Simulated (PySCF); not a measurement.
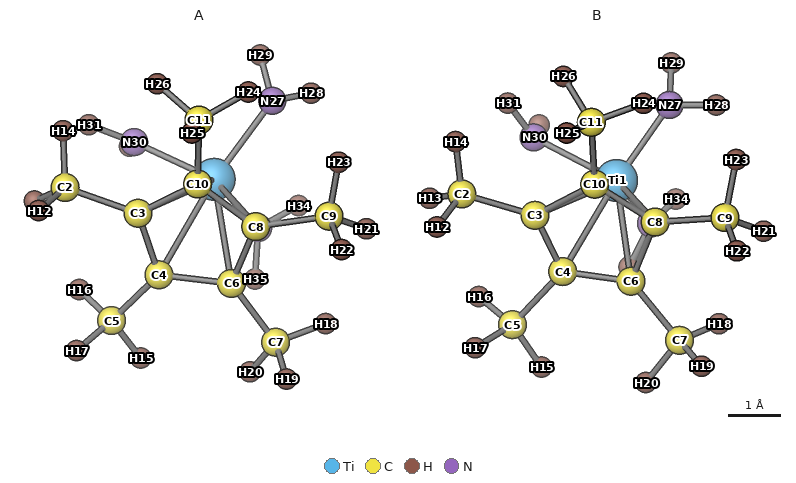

Two geometries of C$_{10}$H$_{21}$N$_{3}$Ti, drawn at one scale. One is the start of a relaxation, the other its converged end. Style: ball-and-stick. Shown at a tilt.

The calculation used PBE0-D3(BJ)/def2-SVP geometry optimisation, gas phase in PySCF. 

### Which of the two is the end point?

Structure A is the relaxed one. The start comes from GFN2-xTB. Its atoms were then displaced at random by about 0.03 Å. An H atom moves most after the best rigid fit: 0.59 Å. Largest moves by element: H 0.59 Å, C 0.16 Å, N 0.13 Å, Ti 0.09 Å. Among the contacts that change: N–Ti 2.019 → 1.898 Å, C–C 1.613 → 1.494 Å, N–Ti 1.779 → 1.896 Å, C–Ti 2.296 → 2.387 Å. Among the angles between lasting bonds that change: Ti–N–H 115.5° → 130.3°, C–C–C 116.9° → 107.9°, Ti–C–C 130.8° → 123.1°. Among other motions, torsion angles change about C–C by about 20°. After 26 geometry steps the energy has fallen by 225.9 kJ/mol.

Run time: a run of the PBE0-D3(BJ)/def2-SVP geometry optimisation behind this (35 atoms in its input) took 19 min on 2 threads of AMD EPYC 9R45, with a peak memory of 3.2 GiB. The host was shared with other jobs.
